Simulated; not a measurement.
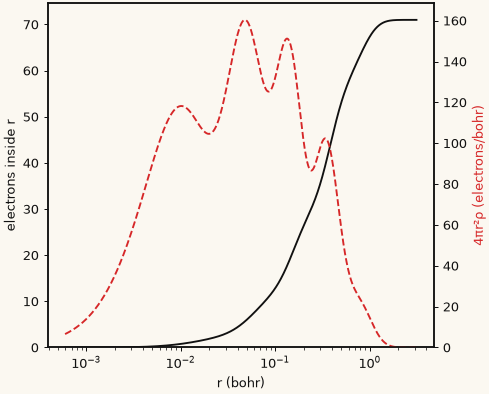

System: Po¹³⁺ (Z = 84, 71 electrons), configuration [Xe] 4f14 5d3 (high spin). Method: scalar-relativistic Kohn-Sham, PBEsol, spin-polarised, spherical densities, finite nucleus; computed with the in-house radial solver.

The plot shows the number of electrons inside radius r (solid) and the radial density 4πr²ρ (dashed).

> Read the plot.

The count levels off at 71 electrons. Half of them lie within 0.301 bohr, 90 % within 0.821 bohr and 99 % within 1.36 bohr. The radial density has minima at 0.0199, 0.0852 and 0.241 bohr, where the count stands at 1.9, 10.9 and 30.0; these part the shells that the density resolves.

Timing: the run behind this took 0.28 s of wall time on one thread (processor not recorded).
